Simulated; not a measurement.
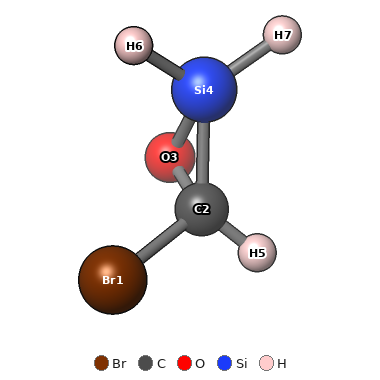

The system is CH₃BrOSi (SMILES BrC1O[SiH2]1) with the probe H2O; the picture shows it without the atoms that are moved over the map. The probe is moved over a plane parallel to the molecule's main plane, 3.46 Å above it. Coordinates scanned: (1) x of the probe's H atom; (2) y of the probe's H atom. Nothing is relaxed (molecule and probe rigid, the probe upright with H nearest the plane). Grid: 21 × 17 points. Energies are in kJ/mol, from molecule and probe far apart, each relaxed in its own basis (no counterpoise correction). Level of theory: RKS PBE-D4/def2-SVP.

Range: x of the probe's H atom from −3.90 to 3.90 Å; y of the probe's H atom from −3.12 to 3.12 Å.

Question: What will the energy surface look like?

Answer: The lowest grid point is at x of the probe's H atom = −1.56 Å, y of the probe's H atom = 0.00 Å, −9.2 kJ/mol from molecule and probe far apart, each relaxed in its own basis (no counterpoise correction). The highest grid point, x of the probe's H atom = 3.90 Å, y of the probe's H atom = −0.39 Å, lies 10.2 kJ/mol above the lowest. Fitted over the points near the minimum, the curvatures are about 0.022 and 0.031 eV/Å² along the soft and the stiff direction.

```tsv
y of the probe's H atom ↓, x of the probe's H atom →	−3.90	−3.12	−2.34	−1.56	−0.78	0.00	0.78	1.56	2.34	3.12	3.90
3.12	−2.0	−2.4	−2.8	−2.9	−3.0	−2.8	−2.4	−1.6	−0.7	−0.1	0.2
2.34	−2.8	−3.7	−4.5	−4.9	−5.1	−5.0	−4.3	−2.8	−1.2	−0.2	0.2
1.56	−3.6	−5.2	−6.6	−7.2	−7.3	−7.1	−5.9	−3.6	−1.3	0.0	0.4
0.78	−4.1	−6.2	−8.1	−8.9	−8.6	−7.7	−5.9	−3.2	−0.8	0.4	0.7
0.00	−4.1	−6.3	−8.4	−9.2	−8.5	−7.0	−4.9	−2.5	−0.4	0.7	0.9
−0.78	−3.5	−5.5	−7.5	−8.2	−7.5	−5.9	−3.9	−1.9	−0.4	0.6	0.9
−1.56	−2.7	−4.2	−5.6	−6.1	−5.6	−4.4	−2.3	−0.6	0.1	0.5	0.9
−2.34	−1.8	−2.6	−3.3	−3.5	−3.3	−2.9	−1.6	−0.2	0.2	0.6	0.8
−3.12	−0.9	−1.2	−1.3	−1.2	−1.1	−1.4	−1.4	−0.7	0.1	0.6	0.8
```

The table holds every second grid line.

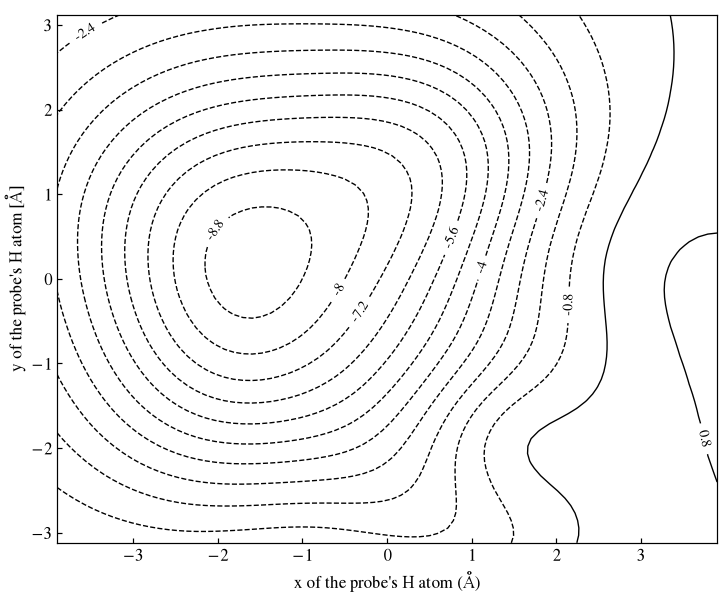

The picture shows contour lines labelled in kJ/mol. Between grid points the surface is interpolated.

Each point was launched as `dft run input.yaml --threads 1 --pin off --max-ram 2560MiB --backend cpu --events-out ev --progress --plain --runs-dir out`. The whole map (357 points run) took 23 min on 1 thread of Arm Neoverse V2 (shared host).
